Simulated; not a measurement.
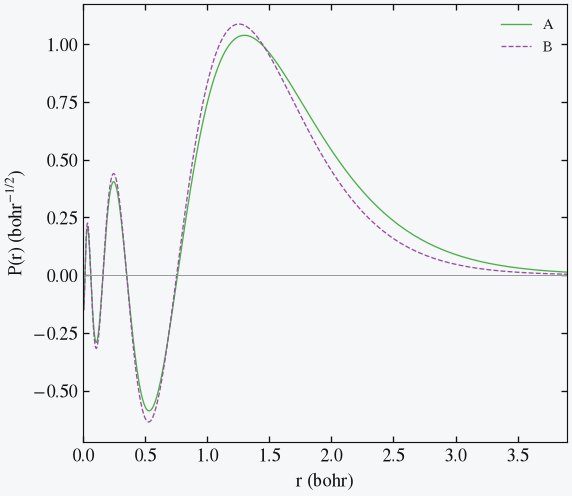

Two charge states of neptunium were computed: Np⁵⁺ in [Xe] 4f14 5d10 5f3 6s2 6p5 (high spin); Np⁹⁺ in [Xe] 4f14 5d10 6s1 6p5 (high spin). All numbers are computed, not measured: scalar-relativistic Kohn-Sham, LDA (Slater exchange, Perdew-Wang correlation), spin-polarised, spherical densities, finite nucleus (the in-house radial solver).

The plot shows P(r) = r R(r) of the 6s up orbital in both runs (large components where relativistic).

Question: Assign A and B.

Answer: A is Np⁵⁺ in [Xe] 4f14 5d10 5f3 6s2 6p5 (high spin) (⟨r⟩ = 1.39 bohr, eigenvalue −101.7 eV); B is Np⁹⁺ in [Xe] 4f14 5d10 6s1 6p5 (high spin) (⟨r⟩ = 1.31 bohr, eigenvalue −167.2 eV). Fewer electrons screen less, so the orbital shrinks.

Of two timed runs behind this, the shorter needed 0.26 s of wall time and the longer 0.28 s, on one thread (processor not recorded).
